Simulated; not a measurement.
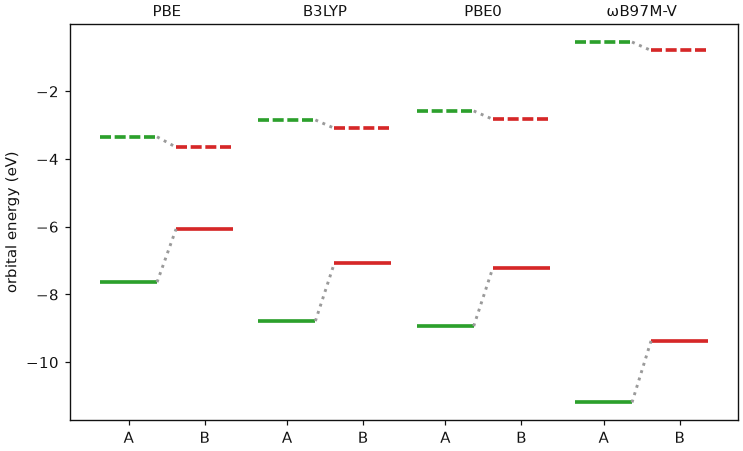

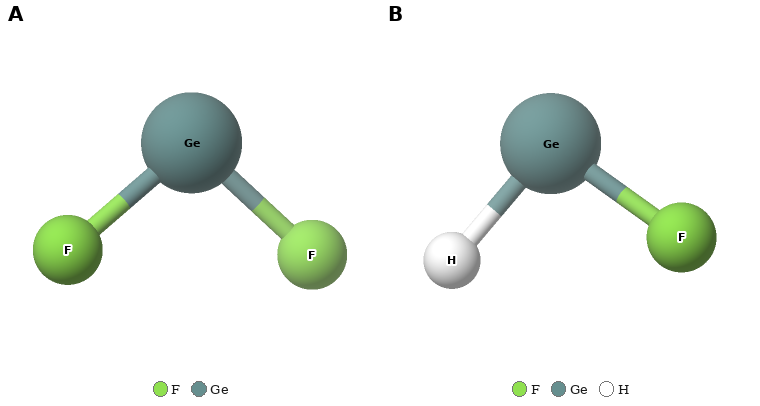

One change: A, GeF₂ (SMILES [F][Ge][F]), becomes B, GeHF (SMILES [F][GeH]). F on Ge is replaced by H. HOMO (solid) and LUMO (dashed) computed in def2-TZVPP at PBE0-D4/def2-TZVP geometries, both minima by their frequencies, gas phase.

What does the change do to HOMO and LUMO?

Answer. PBE: the HOMO rises by 1.57 eV, the LUMO falls by 0.31 eV, and the separation goes from 4.29 to 2.42 eV. B3LYP: the HOMO rises by 1.71 eV, the LUMO falls by 0.25 eV, and the separation goes from 5.94 to 3.98 eV. PBE0: the HOMO rises by 1.71 eV, the LUMO falls by 0.25 eV, and the separation goes from 6.36 to 4.40 eV. ωB97M-V: the HOMO rises by 1.82 eV, the LUMO falls by 0.25 eV, and the separation goes from 10.64 to 8.58 eV.

Do the functionals agree on the effect?

Answer. They agree on the direction for both levels; the HOMO shift lies between 1.57 and 1.82 eV and the LUMO shift between −0.31 and −0.25 eV, while the separations themselves differ by up to 6.4 eV between functionals.
